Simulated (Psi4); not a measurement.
**C4H10S (1-butanethiol) at OMP2/6-31G(d) (density fitting for correlation, spherical functions)**

Aim: the vertical singlet–triplet gap of C4H10S (1-butanethiol) at OMP2/6-31G* (density fitting for correlation, spherical functions), from 2 runs. 

Program for the calculation: Psi4 1.11.

2 further runs of the same task are left out: 2 set aside as unsound or not needed.

## Step 1: The system as given

The species is C4H10S (15 atoms), meant as a singlet with charge 0. SMILES: `CCCCS`. The shape is that of a PBE0-D4/def2-TZVP optimisation. This is one conformer, not always the lowest.

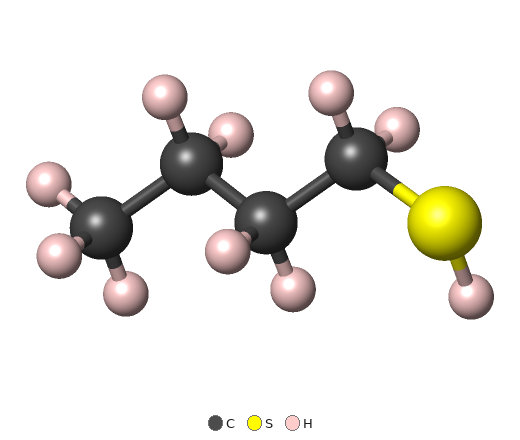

The structure, seen from a chosen angle (carbon dark grey, sulfur yellow, hydrogen pink).

## Step 2: The energy at OMP2/6-31G(d) (density fitting for correlation, spherical functions)

The input, c4h10s_ase.py:

```python
import numpy as np
from ase.calculators.psi4 import Psi4
from ase import Atoms

mol = Atoms(['C', 'C', 'C', 'C', 'S', 'H', 'H', 'H', 'H', 'H', 'H', 'H', 'H', 'H', 'H'], positions=[
    [-2.177500, 0.034500, 0.146000],
    [-0.850100, 0.015500, -0.592000],
    [0.344200, 0.092700, 0.347100],
    [1.667600, 0.064700, -0.391700],
    [3.123200, 0.226900, 0.673800],
    [-2.257200, -0.810900, 0.834800],
    [-3.021300, -0.019300, -0.545300],
    [-2.287200, 0.949500, 0.734500],
    [-0.777800, -0.895400, -1.197500],
    [-0.808900, 0.852900, -1.298100],
    [0.307500, -0.744500, 1.054000],
    [0.289500, 1.004100, 0.951200],
    [1.740500, 0.912500, -1.078900],
    [1.763200, -0.840700, -0.995600],
    [2.922200, -0.893000, 1.387000],
])
calc = Psi4(atoms=mol, method='omp2', basis='6-31G*', memory='1600MB', num_threads=1, charge=0, multiplicity=1, label='c4h10s')
calc.psi4.set_options({'puream': True, 'e_convergence': 1e-09, 'd_convergence': 1e-08, 'scf_type': 'pk', 'num_frozen_docc': 9})
mol.calc = calc

print(f'energy: {mol.get_potential_energy():.6f} eV')
```

Launch:

```
$ python c4h10s_ase.py
```

c4h10s.dat:

```text
=> Loading Basis Set <=

    Name: 6-31G*
    Role: ORBITAL
    Keyword: BASIS

         ---------------------------------------------------------
                                   SCF
                              RHF Reference
                        1 Threads,   1525 MiB Core
         ---------------------------------------------------------

  ==> Geometry <==

    Molecular point group: c1
    Full point group: C1

    Geometry (in Angstrom), charge = 0, multiplicity = 1:

       Center              X                  Y                   Z               Mass
    ------------   -----------------  -----------------  -----------------  -----------------
         C           -3.127184663690    -0.068272196923    -0.026131282012    12.000000000000
         C           -1.799784663690    -0.087272196923    -0.764131282012    12.000000000000
         C           -0.605484663690    -0.010072196923     0.174968717988    12.000000000000
         C            0.717915336310    -0.038072196923    -0.563831282012    12.000000000000
         S            2.173515336310     0.124127803077     0.501668717988    31.972071174400
         H           -3.206884663690    -0.913672196923     0.662668717988     1.007825032230
         H           -3.970984663690    -0.122072196923    -0.717431282012     1.007825032230
         H           -3.236884663690     0.846727803077     0.562368717988     1.007825032230
         H           -1.727484663690    -0.998172196923    -1.369631282012     1.007825032230
         H           -1.758584663690     0.750127803077    -1.470231282012     1.007825032230
         H           -0.642184663690    -0.847272196923     0.881868717988     1.007825032230
         H           -0.660184663690     0.901327803077     0.779068717988     1.007825032230
         H            0.790815336310     0.809727803077    -1.251031282012     1.007825032230
         H            0.813515336310    -0.943472196923    -1.167731282012     1.007825032230
         H            1.972515336310    -0.995772196923     1.214868717988     1.007825032230

  Running in c1 symmetry.

  Rotational constants: A =      0.54692  B =      0.04414  C =      0.04239 [cm^-1]
  Rotational constants: A =  16396.19973  B =   1323.38378  C =   1270.79515 [MHz]
  Nuclear repulsion =  223.871496066331815

  Charge       = 0
  Multiplicity = 1
  Electrons    = 50
  Nalpha       = 25
  Nbeta        = 25

  ==> Algorithm <==

  SCF Algorithm Type is PK.
  DIIS enabled.
  MOM disabled.
  Fractional occupation disabled.
  Guess Type is SAD.
  Energy threshold   = 1.00e-09
  Density threshold  = 1.00e-08
  Integral threshold = 1.00e-12

  ==> Primary Basis <==

  Basis Set: 6-31G*
    Blend: 6-31G*
    Number of shells: 52
    Number of basis functions: 94
    Number of Cartesian functions: 99
    Spherical Harmonics?: true
    Max angular momentum: 2

  ==> Integral Setup <==

  Using in-core PK algorithm.
   Calculation information:
      Number of atoms:                  15
      Number of AO shells:              52
      Number of primitives:            127
      Number of atomic orbitals:        99
      Number of basis functions:        94

      Integral cutoff                 1.00e-12
      Number of threads:                 1

  Performing in-core PK
  Using 19940690 doubles for integral storage.
  We computed 815722 shell quartets total.
  Whereas there are 950131 unique shell quartets.

  ==> DiskJK: Disk-Based J/K Matrices <==

    J tasked:                  Yes
    K tasked:                  Yes
    wK tasked:                  No
    Memory [MiB]:             1144
    Schwarz Cutoff:          1E-12

  Minimum eigenvalue in the overlap matrix is 4.5050832552E-03.
  Reciprocal condition number of the overlap matrix is 8.1618174572E-04.
    Using symmetric orthogonalization.

  ==> Pre-Iterations <==

  SCF Guess: Superposition of Atomic Densities via on-the-fly atomic UHF (no occupation information).

   -------------------------
    Irrep   Nso     Nmo
   -------------------------
     A         94      94
   -------------------------
    Total      94      94
   -------------------------

  ==> Iterations <==

                        Total Energy        Delta E     RMS |[F,P]|

   @RHF iter SAD:  -554.10468907886468   -5.54105e+02   0.00000e+00
   @RHF iter   1:  -554.68629357355962   -5.81604e-01   4.20734e-03 ADIIS/DIIS
   @RHF iter   2:  -554.78821858869935   -1.01925e-01   1.65055e-03 ADIIS/DIIS
   @RHF iter   3:  -554.80140056378468   -1.31820e-02   4.08431e-04 ADIIS/DIIS
   @RHF iter   4:  -554.80280695405997   -1.40639e-03   7.88832e-05 DIIS
   @RHF iter   5:  -554.80285368497232   -4.67309e-05   2.09973e-05 DIIS
   @RHF iter   6:  -554.80285745208039   -3.76711e-06   5.11177e-06 DIIS
   @RHF iter   7:  -554.80285769827208   -2.46192e-07   1.62648e-06 DIIS
   @RHF iter   8:  -554.80285773014964   -3.18776e-08   4.98792e-07 DIIS
   @RHF iter   9:  -554.80285773320657   -3.05693e-09   1.35742e-07 DIIS
   @RHF iter  10:  -554.80285773339392   -1.87356e-10   3.62401e-08 DIIS
   @RHF iter  11:  -554.80285773340779   -1.38698e-11   9.86340e-09 DIIS
  Energy and wave function converged.

  ==> Post-Iterations <==

    Orbital Energies [Eh]
    ---------------------

    Doubly Occupied:

       1A    -91.927894     2A    -11.256213     3A    -11.225604
       4A    -11.223305     5A    -11.214210     6A     -8.945475
       7A     -6.627784     8A     -6.626102     9A     -6.623882
      10A     -1.099092    11A     -1.030063    12A     -0.935008
      13A     -0.836784    14A     -0.801071    15A     -0.660806
      16A     -0.602808    17A     -0.598812    18A     -0.568772
      19A     -0.527893    20A     -0.517837    21A     -0.500066
      22A     -0.482392    23A     -0.472678    24A     -0.438043
      25A     -0.351899

    Virtual:

      26A      0.177124    27A      0.228709    28A      0.234179
      29A      0.263440    30A      0.266854    31A      0.292949
      32A      0.318342    33A      0.320056    34A      0.325888
      35A      0.339905    36A      0.345451    37A      0.398193
      38A      0.418347    39A      0.425549    40A      0.537293
      41A      0.540895    42A      0.568248    43A      0.589476
      44A      0.688467    45A      0.721929    46A      0.740433
      47A      0.748487    48A      0.799100    49A      0.848701
      50A      0.850894    51A      0.934226    52A      0.950131
      53A      0.969624    54A      1.012981    55A      1.030347
      56A      1.080596    57A      1.111359    58A      1.114111
      59A      1.148062    60A      1.164106    61A      1.168816
      62A      1.174908    63A      1.194245    64A      1.204119
      65A      1.220446    66A      1.228900    67A      1.246865
      68A      1.266439    69A      1.358611    70A      1.401516
      71A      1.471018    72A      1.627157    73A      1.704798
      74A      1.736812    75A      1.756574    76A      1.913866
      77A      1.963850    78A      2.122894    79A      2.180983
      80A      2.228181    81A      2.261811    82A      2.267109
      83A      2.328485    84A      2.376755    85A      2.463895
      86A      2.587317    87A      2.592777    88A      2.602677
      89A      2.729274    90A      2.740667    91A      2.743185
      92A      2.908621    93A      3.032564    94A      3.112876

    Final Occupation by Irrep:
              A
    DOCC [    25 ]
    NA   [    25 ]
    NB   [    25 ]

  @RHF Final Energy:  -554.80285773340779

   => Energetics <=

    Nuclear Repulsion Energy =            223.8714960663318152
    One-Electron Energy =               -1205.1597169319029490
    Two-Electron Energy =                 426.4853631321633429
    Total Energy =                       -554.8028577334077909

Computation Completed

Properties will be evaluated at   0.000000,   0.000000,   0.000000 [a0]

Properties computed using the SCF density matrix

 Multipole Moments:

 ------------------------------------------------------------------------------------
     Multipole            Electronic (a.u.)      Nuclear  (a.u.)        Total (a.u.)
 ------------------------------------------------------------------------------------

 L = 1.  Multiply by 2.5417464519 to convert [e a0] to [Debye]
 Dipole X            :         10.1759159          -10.8419884           -0.6660725
 Dipole Y            :          1.0857340           -1.4146676           -0.3289336
 Dipole Z            :          1.5512331           -1.7447163           -0.1934832
 Magnitude           :                                                    0.7676494

 ------------------------------------------------------------------------------------

	total time  =          4 seconds =       0.07 minutes
  Constructing Basis Sets for DFOCC...

   => Loading Basis Set <=

    Name: (6-31G* AUX)
    Role: JKFIT
    Keyword: DF_BASIS_SCF

   => Loading Basis Set <=

    Name: (6-31G* AUX)
    Role: RIFIT
    Keyword: DF_BASIS_CC

  Module DFOCC Options:
  ----------------------------------------------------------------------------
  ACTIVE                        => (empty)
  BASIS_RELATIVISTIC            => (empty)
  BENCH                         => (empty)
  CC_DIIS_MAX_VECS              => (empty)
  CC_DIIS_MIN_VECS              => (empty)
  CC_LAMBDA                     => (empty)
  CC_MAXITER                    => (empty)
  CC_TYPE                       => (empty)
  CHOLESKY                      => FALSE           !
  CHOLESKY_TOLERANCE            => (empty)
  CI_TYPE                       => (empty)
  COMPUT_S2                     => (empty)
  CUBEPROP_BASIS_FUNCTIONS      => (empty)
  CUBEPROP_FILEPATH             => (empty)
  CUBEPROP_ISOCONTOUR_THRESHOLD => (empty)
  CUBEPROP_ORBITALS             => (empty)
  CUBEPROP_TASKS                => (empty)
  CUBIC_BASIS_TOLERANCE         => (empty)
  CUBIC_BLOCK_MAX_POINTS        => (empty)
  CUBIC_GRID_OVERAGE            => (empty)
  CUBIC_GRID_SPACING            => (empty)
  CUTOFF                        => (empty)
  DDX                           => (empty)
  DEBUG                         => (empty)
  DERTYPE                       => (empty)
  DF_BASIS_CC                   => (empty)
  DIE_IF_NOT_CONVERGED          => (empty)
  DKH_ORDER                     => (empty)
  DOCC                          => (empty)
  DO_DIIS                       => (empty)
  DO_LEVEL_SHIFT                => (empty)
  DO_SCS                        => FALSE           !
  DO_SOS                        => FALSE           !
  E3_SCALE                      => (empty)
  EKT_IP                        => (empty)
  EXTERNAL_POTENTIAL_SYMMETRY   => (empty)
  E_CONVERGENCE                 => 1e-09           !
  FREEZE_CORE                   => (empty)
  FREEZE_CORE_POLICY            => (empty)
  FROZEN_DOCC                   => (empty)
  FROZEN_UOCC                   => (empty)
  HESS_TYPE                     => (empty)
  INTEGRAL_CUTOFF               => (empty)
  INTEGRAL_PACKAGE              => (empty)
  LEVEL_SHIFT                   => (empty)
  LINEQ_SOLVER                  => (empty)
  LITERAL_CFOUR                 => (empty)
  LS_THC_BASIS_TOLERANCE        => (empty)
  LS_THC_DF                     => (empty)
  LS_THC_PRUNING_SCHEME         => (empty)
  LS_THC_RADIAL_POINTS          => (empty)
  LS_THC_SPHERICAL_POINTS       => (empty)
  LS_THC_S_EPSILON              => (empty)
  LS_THC_WEIGHTS_TOLERANCE      => (empty)
  MAT_NUM_COLUMN_PRINT          => (empty)
  MAX_MOGRAD_CONVERGENCE        => (empty)
  MAX_RADIAL_MOMENT             => (empty)
  MBIS_D_CONVERGENCE            => (empty)
  MBIS_MAXITER                  => (empty)
  MBIS_PRUNING_SCHEME           => (empty)
  MBIS_RADIAL_POINTS            => (empty)
  MBIS_SPHERICAL_POINTS         => (empty)
  MOLDEN_WITH_VIRTUAL           => (empty)
  MOLDEN_WRITE                  => (empty)
  MO_DIIS_NUM_VECS              => (empty)
  MO_MAXITER                    => (empty)
  MO_STEP_MAX                   => (empty)
  MP2_AMP_TYPE                  => (empty)
  MP2_OS_SCALE                  => (empty)
  MP2_SOS_SCALE                 => (empty)
  MP2_SOS_SCALE2                => (empty)
  MP2_SS_SCALE                  => (empty)
  MP2_TYPE                      => (empty)
  MP_TYPE                       => (empty)
  NAT_ORBS                      => FALSE           !
  NUM_FROZEN_DOCC               => 9               !
  NUM_FROZEN_UOCC               => (empty)
  NUM_GPUS                      => (empty)
  OCC_ORBS_PRINT                => (empty)
  OEPROP                        => (empty)
  OO_SCALE                      => (empty)
  OPT_METHOD                    => (empty)
  ORBITAL_OPTIMIZER_PACKAGE     => (empty)
  ORB_OPT                       => TRUE            !
  ORB_RESP_SOLVER               => (empty)
  ORTH_TYPE                     => (empty)
  PARENT_SYMMETRY               => (empty)
  PCG_BETA_TYPE                 => (empty)
  PCG_CONVERGENCE               => (empty)
  PCG_MAXITER                   => (empty)
  PCM                           => (empty)
  PE                            => (empty)
  PPL_TYPE                      => (empty)
  PRINT                         => (empty)
  PRINT_NOONS                   => (empty)
  PROPERTIES                    => (empty)
  PROPERTIES_ORIGIN             => (empty)
  PUREAM                        => TRUE            !
  QCHF                          => (empty)
  QC_MODULE                     => (empty)
  RAS1                          => (empty)
  RAS2                          => (empty)
  RAS3                          => (empty)
  RAS4                          => (empty)
  READ_SCF_3INDEX               => (empty)
  REGULARIZATION                => (empty)
  REG_PARAM                     => (empty)
  RELATIVISTIC                  => (empty)
  REMP_A                        => (empty)
  RESTRICTED_DOCC               => (empty)
  RESTRICTED_UOCC               => (empty)
  RMS_MOGRAD_CONVERGENCE        => (empty)
  R_CONVERGENCE                 => (empty)
  SCF_TYPE                      => PK              !
  SCREENING                     => (empty)
  SCS_TYPE                      => (empty)
  SOCC                          => (empty)
  SOS_TYPE                      => (empty)
  TRIPLES_IABC_TYPE             => (empty)
  WFN                           => (empty)
  WFN_TYPE                      => DF-OMP2         !
  WRITER_FILE_LABEL             => (empty)
  ZORA_BASIS_TOLERANCE          => (empty)
  ZORA_NR_DEBUG                 => (empty)
  ZORA_PRUNING_SCHEME           => (empty)
  ZORA_RADIAL_POINTS            => (empty)
  ZORA_SPHERICAL_POINTS         => (empty)

	Warning: cc_lambda option is changed to TRUE
	For this residual convergence, default PCG convergence is:     1.00e-07
	For this energy convergence, default RMS orbital gradient is:     3.16e-07
	For this energy convergence, default MAX orbital gradient is:     2.00e-06

 ==============================================================================
 ==============================================================================
 ==============================================================================

                      DF-OMP2 (DF-OO-MP2)

 ==============================================================================
 ==============================================================================
 ==============================================================================

	MO Hessian type is changed to 'HF'
	MO spaces...

	 FC   OCC   VIR   FV
	----------------------
	  9   16    69    0
	Number of basis functions in the DF-HF basis: 622
	Number of basis functions in the DF-CC basis: 440

	Minimum required memory for amplitudes:     27.90 MB

	Computing DF-MP2 energy using SCF MOs (Canonical DF-MP2)...
	=======================================================================
	Nuclear Repulsion Energy (a.u.)    :   223.87149606633182
	DF-HF Energy (a.u.)                :  -554.80285773340779
	REF Energy (a.u.)                  :  -554.80285773340779
	DF-MP2 Correlation Energy (a.u.)   :    -0.64092707359476
	DF-MP2 Total Energy (a.u.)         :  -555.44378480700254
	=======================================================================

	Number of independent-pairs: 1869

 ==============================================================================
 ================ Performing DF-OMP2 iterations... ============================
 ==============================================================================
	            Minimizing DF-MP2-L Functional
	            ------------------------------
 Iter       E_total           DE           RMS MO Grad      MAX MO Grad      RMS T2
 ----    ---------------    ----------     -----------      -----------     ----------
	successfully fired up coupled DIIS...
   1     -555.4493398767     -5.56e-03       2.81e-04         4.85e-03        8.58e-06
   2     -555.4494958726     -1.56e-04       2.02e-04         2.88e-03        8.82e-07
   3     -555.4495904857     -9.46e-05       1.64e-04         1.98e-03        2.10e-07
   4     -555.4497237382     -1.33e-04       9.69e-05         1.27e-03        2.04e-07
   5     -555.4497697455     -4.60e-05       6.10e-05         9.13e-04        1.86e-07
   6     -555.4497910442     -2.13e-05       3.56e-05         6.54e-04        5.13e-08
   7     -555.4497963452     -5.30e-06       2.59e-05         5.22e-04        3.56e-08
   8     -555.4498003699     -4.02e-06       1.66e-05         3.45e-04        1.83e-08
   9     -555.4498018403     -1.47e-06       1.13e-05         2.41e-04        2.34e-08
  10     -555.4498028463     -1.01e-06       5.59e-06         1.44e-04        6.77e-09
  11     -555.4498029380     -9.17e-08       4.67e-06         1.23e-04        5.09e-09
  12     -555.4498030804     -1.42e-07       2.64e-06         7.47e-05        3.68e-09
  13     -555.4498031246     -4.42e-08       1.65e-06         4.77e-05        2.33e-09
  14     -555.4498031372     -1.26e-08       1.22e-06         3.36e-05        8.37e-10
  15     -555.4498031448     -7.54e-09       8.48e-07         2.28e-05        1.50e-09
  16     -555.4498031495     -4.78e-09       4.88e-07         1.24e-05        9.31e-10
  17     -555.4498031509     -1.33e-09       3.21e-07         7.05e-06        8.39e-10
  18     -555.4498031513     -4.79e-10       2.30e-07         4.44e-06        3.93e-10
  19     -555.4498031516     -2.52e-10       1.69e-07         3.56e-06        1.98e-10
  20     -555.4498031517     -1.51e-10       1.19e-07         2.94e-06        1.74e-10
  21     -555.4498031518     -8.83e-11       7.56e-08         1.94e-06        1.16e-10
  22     -555.4498031519     -3.30e-11       5.27e-08         1.24e-06        4.19e-11
  23     -555.4498031519     -1.49e-11       3.79e-08         7.16e-07        5.31e-11
  24     -555.4498031519     -8.07e-12       2.50e-08         4.96e-07        4.76e-11
  25     -555.4498031519     -3.41e-12       1.95e-08         3.92e-07        1.57e-11

 ==============================================================================
 ======================== DF-OMP2 ITERATIONS ARE CONVERGED ====================
 ==============================================================================

	Computing MP2 energy using optimized MOs...
	=======================================================================
	Nuclear Repulsion Energy (a.u.)    :   223.87149606633182
	DF-HF Energy (a.u.)                :  -554.80285773340779
	REF Energy (a.u.)                  :  -554.79727536907717
	DF-MP2 Correlation Energy (a.u.)   :    -0.64694541849053
	DF-MP2 Total Energy (a.u.)         :  -555.44980315189832
	=======================================================================

	=======================================================================
	================ DF-OMP2 FINAL RESULTS ================================
	=======================================================================
	Nuclear Repulsion Energy (a.u.)    :   223.87149606633182
	DF-HF Energy (a.u.)                :  -554.80285773340779
	REF Energy (a.u.)                  :  -554.79727536907717
	DF-OMP2 Correlation Energy (a.u.)  :    -0.64694541848269
	Edfomp2 - Eref (a.u.)              :    -0.65252778281331
	DF-OMP2 Total Energy (a.u.)        :  -555.44980315189048
	=======================================================================

	total time  =         31 seconds =       0.52 minutes
```

Standard output:

```text
energy: -15114.559011 eV
```

It took 37 s on 1 thread of Intel Xeon Platinum 8259CL at 2.50GHz (Skylake/Cascade Lake), shared host; peak memory 0.36 GiB.

(Continued in part 2 of 2.)
